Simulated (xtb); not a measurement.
Geometry relaxation of CH5BOSi (part 2 of 3)

The same run, continued: CH5BOSi; GFN1-xTB (xtb 6.7.1). 

Geometry of the input (Å):
```
B  -0.7442  1.2463  0.1944
C  0.4951  0.5866  0.0347
O  0.6160  -0.1127  -1.1102
Si 0.3813  -1.7063  -0.0845
H  -1.7226  1.0817  -0.7481
H  -1.0323  2.0963  1.0087
H  1.3466  0.9388  0.4111
H  -0.7881  -1.7668  -0.1606
H  1.5325  -1.8786  0.6089
```

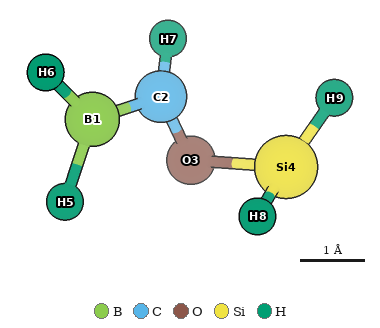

*The structure as given in the input (ball-and-stick view, seen at a tilt; atoms are numbered from 1 in the order of the input).*

**Log, continued**
```
 iter      E             dE          RMSdq      gap      omega  full diag
   1    -12.8503572 -0.128504E+02  0.109E-01    4.13       0.0  T
   2    -12.8503940 -0.368380E-04  0.597E-02    4.11       1.0  T
   3    -12.8504049 -0.108428E-04  0.324E-02    4.12       1.0  T
   4    -12.8504085 -0.362822E-05  0.645E-03    4.12       5.2  T
   5    -12.8504087 -0.130735E-06  0.243E-03    4.12      13.7  T
   6    -12.8504087 -0.452207E-08  0.498E-04    4.12      66.9  T
   7    -12.8504087 -0.640572E-09  0.617E-05    4.12     540.0  T
   8    -12.8504087 -0.117755E-10  0.549E-06    4.12    6074.7  T
     SCC iter.                  ...        0 min,  0.001 sec
     gradient                   ...        0 min,  0.002 sec
 * total energy  :   -12.7434149 Eh     change       -0.3106708E-02 Eh
   gradient norm :     0.0357353 Eh/α   predicted    -0.3277096E-02 (   5.48%)
   displ. norm   :     0.2560407 α      lambda       -0.4792187E-02
   maximum displ.:     0.1356771 α      in ANC's #6, #8, #4, ...

........................................................................
.............................. CYCLE    5 ..............................
........................................................................

 iter      E             dE          RMSdq      gap      omega  full diag
   1    -12.8566019 -0.128566E+02  0.854E-02    4.23       0.0  T
   2    -12.8566252 -0.233749E-04  0.452E-02    4.21       1.0  T
   3    -12.8566263 -0.104823E-05  0.208E-02    4.21       1.6  T
   4    -12.8566270 -0.705005E-06  0.563E-03    4.21       5.9  T
   5    -12.8566273 -0.304722E-06  0.281E-03    4.21      11.9  T
   6    -12.8566273 -0.323193E-07  0.314E-04    4.21     106.2  T
   7    -12.8566273 -0.133412E-09  0.124E-04    4.21     268.7  T
   8    -12.8566273 -0.190568E-10  0.170E-05    4.21    1956.5  T
     SCC iter.                  ...        0 min,  0.001 sec
     gradient                   ...        0 min,  0.002 sec
 * total energy  :   -12.7455947 Eh     change       -0.2179813E-02 Eh
   gradient norm :     0.0240061 Eh/α   predicted    -0.2553170E-02 (  17.13%)
   displ. norm   :     0.1560952 α      lambda       -0.2259918E-02
   maximum displ.:     0.0680553 α      in ANC's #1, #15, #7, ...

........................................................................
.............................. CYCLE    6 ..............................
........................................................................

 iter      E             dE          RMSdq      gap      omega  full diag
   1    -12.8617793 -0.128618E+02  0.967E-02    4.32       0.0  T
   2    -12.8618457 -0.663317E-04  0.406E-02    4.31       1.0  T
   3    -12.8618549 -0.925221E-05  0.241E-02    4.30       1.4  T
   4    -12.8618572 -0.231487E-05  0.670E-03    4.30       5.0  T
   5    -12.8618572  0.105573E-07  0.265E-03    4.30      12.6  T
   6    -12.8618573 -0.261720E-07  0.743E-04    4.30      44.9  T
   7    -12.8618573 -0.151554E-08  0.182E-04    4.30     182.8  T
   8    -12.8618573 -0.201688E-10  0.311E-05    4.30    1071.2  T
     SCC iter.                  ...        0 min,  0.001 sec
     gradient                   ...        0 min,  0.002 sec
 * total energy  :   -12.7469081 Eh     change       -0.1313368E-02 Eh
   gradient norm :     0.0155368 Eh/α   predicted    -0.1157492E-02 ( -11.87%)
   displ. norm   :     0.1277350 α      lambda       -0.1008837E-02
   maximum displ.:     0.0735445 α      in ANC's #4, #8, #3, ...

........................................................................
.............................. CYCLE    7 ..............................
........................................................................

 iter      E             dE          RMSdq      gap      omega  full diag
   1    -12.8660894 -0.128661E+02  0.439E-02    4.31       0.0  T
   2    -12.8660995 -0.101080E-04  0.199E-02    4.31       1.7  T
   3    -12.8661003 -0.843668E-06  0.107E-02    4.31       3.1  T
   4    -12.8661006 -0.257084E-06  0.318E-03    4.31      10.5  T
   5    -12.8661006 -0.466519E-07  0.108E-03    4.31      30.8  T
   6    -12.8661006 -0.449835E-08  0.137E-04    4.31     243.8  T
   7    -12.8661006 -0.715605E-10  0.388E-05    4.31     859.1  T
     SCC iter.                  ...        0 min,  0.001 sec
     gradient                   ...        0 min,  0.002 sec
 * total energy  :   -12.7475311 Eh     change       -0.6230075E-03 Eh
   gradient norm :     0.0135803 Eh/α   predicted    -0.5126484E-03 ( -17.71%)
   displ. norm   :     0.1142577 α      lambda       -0.6210660E-03
   maximum displ.:     0.0554225 α      in ANC's #4, #12, #1, ...

........................................................................
.............................. CYCLE    8 ..............................
........................................................................

 iter      E             dE          RMSdq      gap      omega  full diag
   1    -12.8669767 -0.128670E+02  0.282E-02    4.35       0.0  T
   2    -12.8669847 -0.804146E-05  0.143E-02    4.35       2.3  T
   3    -12.8669857 -0.925934E-06  0.636E-03    4.35       5.2  T
   4    -12.8669856  0.192628E-07  0.320E-03    4.35      10.4  T
   5    -12.8669857 -0.566236E-07  0.593E-04    4.35      56.2  T
   6    -12.8669857 -0.317144E-09  0.708E-05    4.35     471.1  T
   7    -12.8669857 -0.756550E-11  0.249E-05    4.35    1339.4  T
     SCC iter.                  ...        0 min,  0.001 sec
     gradient                   ...        0 min,  0.002 sec
 * total energy  :   -12.7477912 Eh     change       -0.2601192E-03 Eh
   gradient norm :     0.0102599 Eh/α   predicted    -0.3145870E-03 (  20.94%)
   displ. norm   :     0.0539087 α      lambda       -0.2134673E-03
   maximum displ.:     0.0352473 α      in ANC's #5, #3, #1, ...

........................................................................
.............................. CYCLE    9 ..............................
........................................................................

 iter      E             dE          RMSdq      gap      omega  full diag
   1    -12.8678025 -0.128678E+02  0.232E-02    4.34       0.0  T
   2    -12.8678055 -0.303769E-05  0.111E-02    4.34       3.0  T
   3    -12.8678058 -0.254474E-06  0.627E-03    4.34       5.3  T
   4    -12.8678058 -0.229321E-07  0.185E-03    4.34      18.0  T
   5    -12.8678059 -0.331860E-07  0.548E-04    4.34      60.9  T
   6    -12.8678059 -0.229774E-09  0.141E-04    4.34     236.8  T
   7    -12.8678059 -0.247748E-10  0.233E-05    4.34    1432.8  T
     SCC iter.                  ...        0 min,  0.001 sec
     gradient                   ...        0 min,  0.002 sec
 * total energy  :   -12.7479143 Eh     change       -0.1230988E-03 Eh
   gradient norm :     0.0081246 Eh/α   predicted    -0.1070426E-03 ( -13.04%)
   displ. norm   :     0.0809970 α      lambda       -0.1623479E-03
   maximum displ.:     0.0470703 α      in ANC's #1, #2, #5, ...

........................................................................
.............................. CYCLE   10 ..............................
........................................................................

 iter      E             dE          RMSdq      gap      omega  full diag
   1    -12.8664427 -0.128664E+02  0.155E-02    4.32       0.0  T
   2    -12.8664448 -0.209891E-05  0.880E-03    4.32       3.8  T
   3    -12.8664453 -0.506634E-06  0.345E-03    4.32       9.7  T
   4    -12.8664453 -0.336729E-07  0.150E-03    4.32      22.2  T
   5    -12.8664453 -0.168341E-08  0.311E-04    4.32     107.2  T
   6    -12.8664453 -0.327550E-09  0.699E-05    4.32     476.8  T
   7    -12.8664453 -0.916422E-11  0.871E-06    4.32    3827.5  T
     SCC iter.                  ...        0 min,  0.001 sec
     gradient                   ...        0 min,  0.003 sec
 * total energy  :   -12.7479805 Eh     change       -0.6613563E-04 Eh
   gradient norm :     0.0060629 Eh/α   predicted    -0.8170682E-04 (  23.54%)
   displ. norm   :     0.0556728 α      lambda       -0.1097768E-03
   maximum displ.:     0.0295057 α      in ANC's #1, #4, #7, ...

........................................................................
.............................. CYCLE   11 ..............................
........................................................................

 iter      E             dE          RMSdq      gap      omega  full diag
   1    -12.8667604 -0.128668E+02  0.146E-02    4.31       0.0  T
   2    -12.8667613 -0.895519E-06  0.758E-03    4.31       4.4  T
   3    -12.8667614 -0.148388E-06  0.326E-03    4.32      10.2  T
   4    -12.8667615 -0.756119E-07  0.629E-04    4.32      53.0  T
   5    -12.8667615 -0.290409E-09  0.331E-04    4.32     100.6  T
   6    -12.8667615 -0.289646E-09  0.729E-05    4.32     457.4  T
   7    -12.8667615 -0.638067E-11  0.192E-05    4.32    1739.2  T
     SCC iter.                  ...        0 min,  0.001 sec
     gradient                   ...        0 min,  0.002 sec
 * total energy  :   -12.7480456 Eh     change       -0.6511908E-04 Eh
   gradient norm :     0.0051223 Eh/α   predicted    -0.5506011E-04 ( -15.45%)
   displ. norm   :     0.0293777 α      lambda       -0.4438468E-04
   maximum displ.:     0.0146739 α      in ANC's #1, #3, #4, ...

........................................................................
.............................. CYCLE   12 ..............................
........................................................................

 iter      E             dE          RMSdq      gap      omega  full diag
   1    -12.8670157 -0.128670E+02  0.794E-03    4.32       0.0  T
   2    -12.8670161 -0.377055E-06  0.346E-03    4.32       9.6  T
   3    -12.8670161 -0.190158E-07  0.166E-03    4.32      20.1  T
   4    -12.8670161 -0.946963E-09  0.495E-04    4.32      67.4  T
   5    -12.8670161 -0.234821E-08  0.189E-04    4.32     176.1  T
   6    -12.8670161 -0.338787E-10  0.517E-05    4.32     645.3  T
     SCC iter.                  ...        0 min,  0.001 sec
     gradient                   ...        0 min,  0.002 sec
 * total energy  :   -12.7480773 Eh     change       -0.3173597E-04 Eh
   gradient norm :     0.0037336 Eh/α   predicted    -0.2220966E-04 ( -30.02%)
   displ. norm   :     0.0514499 α      lambda       -0.4688945E-04
   maximum displ.:     0.0320103 α      in ANC's #1, #3, #2, ...

   *** GEOMETRY OPTIMIZATION CONVERGED AFTER 12 ITERATIONS ***

------------------------------------------------------------------------
 total energy gain   :        -0.1564053 Eh      -98.1458 kcal/mol
 total RMSD          :         0.3817878 a0        0.2020 Å
 total power (kW/mol):       -34.2201808 (step)-7488.8559 (real)
------------------------------------------------------------------------

 ANCopt (total)                0 d,  0 h,  0 min,  0.055 sec
 optimizer setup                ...        0 min,  0.000 sec (  0.095%)
 model hessian                  ...        0 min,  0.000 sec (  0.568%)
 ANC generation                 ...        0 min,  0.000 sec (  0.168%)
 coordinate transformation      ...        0 min,  0.000 sec (  0.115%)
 single point calculation       ...        0 min,  0.053 sec ( 96.603%)
 optimization log               ...        0 min,  0.000 sec (  0.882%)
 hessian update                 ...        0 min,  0.000 sec (  0.100%)
 rational function              ...        0 min,  0.001 sec (  0.967%)

================
 final structure:
================
{
  "schema_version": 2,
  "schema_name": "qcschema_molecule",
  "provenance": {
    "creator": "mctc-lib",
    "version": "0.5.2",
    "routine": "mctc_io_write_qcschema::write_qcschema"
  },
  "comment": " xtb: 6.7.1",
  "symbols": [
    "B",
    "C",
    "O",
    "Si",
    "H",
    "H",
    "H",
    "H",
    "H"
  ],
  "atomic_numbers": [
    5,
    6,
    8,
    14,
    1,
    1,
    1,
    1,
    1
  ],
  "geometry": [
    -1.5914586360486667E+00, 2.4733391609902218E+00, 2.1327026370869717E-01,
     8.9243382809987171E-01, 1.0987744081557662E+00, 1.1948841497960284E-01,
     1.5086571242460889E+00,-4.9711920431344858E-01,-2.2765612200307879E+00,
     7.7589252686784216E-01,-2.4345965309397490E+00,-4.9264690044570986E-02,
    -3.2554219409906517E+00, 2.0143637945418780E+00,-1.2148886293070165E+00,
    -1.9627960652644392E+00, 3.8886250561146887E+00, 1.9134894673283105E+00,
     2.6288983698573696E+00, 1.9440089018538493E+00, 8.3381223931549797E-01,
    -1.6315671713910118E+00,-3.6858498767779238E+00,-2.7228861352195588E-01,
     2.7947320146235790E+00,-3.8844521696252969E+00, 1.0247731675722382E+00
  ],
  "molecular_charge": 0
}

 Bond Distances (Angstroems)
 ---------------------------
B1-C2=1.5031         B1-H5=1.1855         B1-H6=1.1870         C2-B1=1.5031         C2-O3=1.5579         C2-Si4=1.8729
C2-H7=1.0896         O3-C2=1.5579         O3-Si4=1.6096        Si4-C2=1.8729        Si4-O3=1.6096        Si4-H8=1.4406
Si4-H9=1.4328        H5-B1=1.1855         H6-B1=1.1870         H7-C2=1.0896         H8-Si4=1.4406        H9-Si4=1.4328
 B  H  Rav=1.1863 sigma=0.0007  Rmin=1.1855  Rmax=1.1870     2
 C  H  Rav=1.0896 sigma=0.0000  Rmin=1.0896  Rmax=1.0896     1
 C  B  Rav=1.5031 sigma=0.0000  Rmin=1.5031  Rmax=1.5031     1
 O  C  Rav=1.5579 sigma=0.0000  Rmin=1.5579  Rmax=1.5579     1
 Si H  Rav=1.4367 sigma=0.0039  Rmin=1.4328  Rmax=1.4406     2
 Si C  Rav=1.8729 sigma=0.0000  Rmin=1.8729  Rmax=1.8729     1
 Si O  Rav=1.6096 sigma=0.0000  Rmin=1.6096  Rmax=1.6096     1

 selected bond angles (degree)
 --------------------
H5-B1-C2=121.96                H6-B1-C2=118.37                H6-B1-H5=119.31                O3-C2-B1=118.18
Si4-C2-B1=117.12               Si4-C2-O3= 55.04               H7-C2-B1=121.83                H7-C2-O3=109.17
H7-C2-Si4=117.01               Si4-O3-C2= 72.48               O3-Si4-C2= 52.49               H8-Si4-C2=119.46
H8-Si4-O3=116.48               H9-Si4-C2=119.41               H9-Si4-O3=116.87               H9-Si4-H8=116.47

 selected dihedral angles (degree)
```

Timing: the xtb run behind this (9 atoms in its input) took 0.096 s of wall time on one thread of Intel Xeon 6975P-C (Granite Rapids). The command was `xtb mol.json --gfn 1 --opt loose --parallel 1 > run.log 2> xtb.err`. The host was shared with other jobs.
